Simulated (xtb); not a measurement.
**GaSiH4SF (SMILES [F][GaH][SiH2]S): GFN1-xTB**

What is the energy change on altering one bond length of GaSiH4SF at GFN1-xTB? 

The results are computed with xtb 6.7.1.

15 further runs of the same task are left out: 15 set aside as unsound or not needed.

## (1) The molecule

GaSiH4SF has 8 atoms, charge 0, and is taken as a singlet. SMILES: `[F][GaH][SiH2]S`. The shape comes from GFN2-xTB, which is rough for such elements, and wasn't checked as a minimum. This is one conformer, not always the lowest.

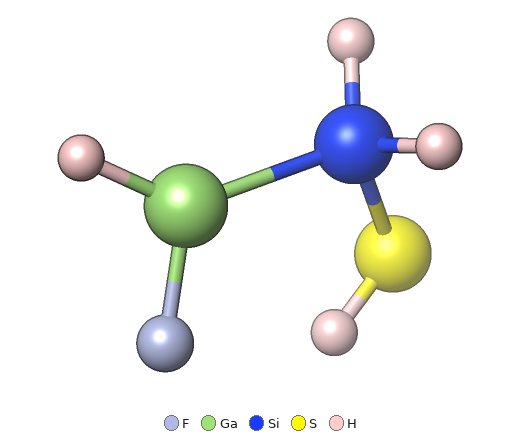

Viewed from a chosen angle; fluorine light blue, gallium green, silicon blue, sulfur yellow, hydrogen pink.

## (2) Energy and forces at GFN1-xTB

File .CHRG:

```
0
```

File .UHF:

```
0
```

File struc.xyz:

```xyz
8

F     -2.30565000     0.05016000    -0.79029000
Ga    -0.75734000     0.90390000    -0.92586000
Si     0.97778000     0.08933000     0.55455000
S      0.49775000    -1.99423000     0.83440000
H     -0.93144000     1.99599000    -2.07954000
H      0.98956000     0.74515000     1.87328000
H      2.32559000     0.08497000    -0.01941000
H     -0.79625000    -1.87527000     0.55286000
```

The run is started by

```
$ xtb struc.xyz --grad --gfn 1 --json > out.txt
```

Log:

```text
* xtb version 6.7.1
[...]
          :  # basis functions                  42          :
[...]
          :  # electrons                        24          :
[...]
          :  Hamiltonian                  GFN1-xTB          :
[...]
          :  net charge                          0          :
          :  unpaired electrons                  0          :
[...]
   *** convergence criteria satisfied after 9 iterations ***
[...]
         ::                     SUMMARY                     ::
         :::::::::::::::::::::::::::::::::::::::::::::::::::::
         :: total energy             -14.262096840399 Eh    ::
         :: gradient norm              0.036948340256 Eh/a0 ::
         :: HOMO-LUMO gap              4.271484964153 eV    ::
         ::.................................................::
         :: SCC energy               -14.310635687916 Eh    ::
         :: -> electrostatic           0.042819434616 Eh    ::
         :: repulsion energy           0.051245560721 Eh    ::
         :: dispersion energy         -0.002706713204 Eh    ::
         :: halogen bond corr.         0.000000000000 Eh    ::
         :: add. restraining           0.000000000000 Eh    ::
         :: total charge              -0.000000000000 e     ::
         :::::::::::::::::::::::::::::::::::::::::::::::::::::
[...]
        12        2.0000           -0.4044634             -11.0060 (HOMO)
        13                         -0.2474893              -6.7345 (LUMO)
[...]
     #   Z sym  total        # sym  WBO       # sym  WBO       # sym  WBO
 ---------------------------------------------------------------------------
     1   9      1.055 --     2      0.954
     2  31      2.856 --     1      0.954     3      0.889     5      0.833
     3  14      4.235 --     4      1.366     7      0.894     2      0.889
                             6      0.885
     4  16      2.378 --     3      1.366     8      0.898
     5   1      0.989 --     2      0.833
     6   1      0.993 --     3      0.885
     7   1      0.991 --     3      0.894
     8   1      0.977 --     4      0.898
 ---------------------------------------------------------------------------
[...]
          | TOTAL ENERGY              -14.262096840399 Eh   |
          | GRADIENT NORM               0.036948340256 Eh/α |
          | HOMO-LUMO GAP               4.271484964153 eV   |
           -------------------------------------------------
[...]
```

Standard error:

```text
normal termination of xtb
```

Run time: 0.04 s. Hardware: 1 thread of Arm Neoverse N1, shared host.

## (3) The distorted shape, same level

.CHRG is that of step 2.

.UHF is that of step 2.

File coord:

```
$coord
     -3.903471195358      2.063528015760     -1.757859145923  f
     -0.977589339339      3.676862797398     -2.014049316639  ga
      2.301312254022      2.137548588061      0.783520135518  si
      0.940611178532     -3.768548529512      1.576787478388  s
     -1.306590657637      5.740613800840     -4.194188552097  h
      2.323573227770      3.376868775114      3.275558667846  h
      4.848304022053      2.129309382158     -0.301107070972  h
     -1.504694426733     -3.543746709727      1.044753985261  h
$end
```

The run is started by

```
$ xtb coord --grad --json --gfn 1 -P 1 > run.log
```

Log:

```text
* xtb version 6.7.1
[...]
          :  # basis functions                  42          :
[...]
          :  # electrons                        24          :
[...]
          :  Hamiltonian                  GFN1-xTB          :
[...]
          :  net charge                          0          :
          :  unpaired electrons                  0          :
[...]
   *** convergence criteria satisfied after 10 iterations ***
[...]
         ::                     SUMMARY                     ::
         :::::::::::::::::::::::::::::::::::::::::::::::::::::
         :: total energy             -14.140133717054 Eh    ::
         :: gradient norm              0.073392795757 Eh/a0 ::
         :: HOMO-LUMO gap              1.341156309378 eV    ::
         ::.................................................::
         :: SCC energy               -14.179050611480 Eh    ::
         :: -> electrostatic           0.051470287157 Eh    ::
         :: repulsion energy           0.041594230403 Eh    ::
         :: dispersion energy         -0.002677335976 Eh    ::
         :: halogen bond corr.         0.000000000000 Eh    ::
         :: add. restraining           0.000000000000 Eh    ::
         :: total charge               0.000000000000 e     ::
         :::::::::::::::::::::::::::::::::::::::::::::::::::::
[...]
        12        2.0000           -0.3695333             -10.0555 (HOMO)
        13                         -0.3202467              -8.7144 (LUMO)
[...]
     #   Z sym  total        # sym  WBO       # sym  WBO       # sym  WBO
 ---------------------------------------------------------------------------
     1   9      1.076 --     2      0.969
     2  31      2.999 --     1      0.969     3      0.886     5      0.818
                             4      0.204
     3  14      3.604 --     2      0.886     7      0.886     6      0.880
                             4      0.805
     4  16      2.033 --     8      0.971     3      0.805     2      0.204
     5   1      0.957 --     2      0.818
     6   1      0.998 --     3      0.880
     7   1      0.998 --     3      0.886
     8   1      0.990 --     4      0.971
 ---------------------------------------------------------------------------
[...]
          | TOTAL ENERGY              -14.140133717054 Eh   |
          | GRADIENT NORM               0.073392795757 Eh/α |
          | HOMO-LUMO GAP               1.341156309378 eV   |
           -------------------------------------------------
[...]
```

Standard error:

```text
normal termination of xtb
```

It took 0.035 s on 1 thread of Arm Neoverse N1, shared host.

## (4) Summary of results

At GFN1-xTB:

```
                                                          quantity         value
                                         first shape: total energy  -14.26210 Eh
                                        first shape: dipole moment        2.90 D
                                          first shape: HOMO energy     -11.01 eV
                                          first shape: LUMO energy      -6.73 eV
                                        first shape: HOMO–LUMO gap       4.27 eV
                                    first shape: dispersion energy  -7.11 kJ/mol
                             first shape: largest force on an atom    1.489 eV/Å
                                     distorted shape: total energy  -14.14013 Eh
                                    distorted shape: dipole moment        5.95 D
                                      distorted shape: HOMO energy     -10.06 eV
                                      distorted shape: LUMO energy      -8.71 eV
                                    distorted shape: HOMO–LUMO gap       1.34 eV
                                distorted shape: dispersion energy  -7.03 kJ/mol
                         distorted shape: largest force on an atom    2.631 eV/Å
energy change with the Si3–S4 bond stretched from 2.156 to 3.235 Å      3.319 eV
```

**Reading.** With the Si3–S4 bond stretched from 2.156 to 3.235 Å the energy rises by 3.32 eV (320 kJ/mol). The first shape isn't relaxed at this level, so the change isn't measured from a minimum. The largest force (first shape) is 1.49 eV/Å: the shape isn't a stationary point for this species at this level. Mulliken charges (first shape) run from -0.40 on F1 to +0.42 on Ga2. Mulliken charges (distorted shape) run from -0.39 on F1 to +0.42 on Ga2.
